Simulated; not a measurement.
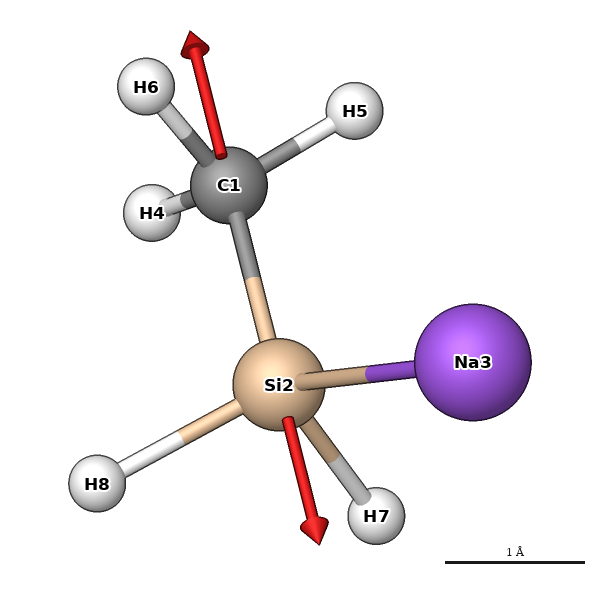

Arrows show the forces on the atoms, 0.3 Å of arrow for 1 eV/Å; forces under a tenth of the largest aren't drawn. Level of theory: PBE0-D4/def2-TZVP.

**Along which bond is the force strongest?**

C1–Si2, now 1.745 Å: the forces push its atoms apart, so a first step downhill lengthens it.

List the force components in the frame of the picture (x right, y up, z towards the viewer), in eV/Å.

```csv
atom,Fx,Fy,Fz
C1,−0.77,3.04,−1.94
Si2,0.77,−3.05,1.94
Na3,0.00,0.00,0.00
H4,0.00,0.00,0.00
H5,0.00,0.00,0.00
H6,0.00,0.00,0.00
H7,0.00,0.00,0.00
H8,0.00,0.00,0.00
```

The run behind this (8 atoms in its input) took 14 s of wall time on 2 threads (processor not recorded). The program was a development build.
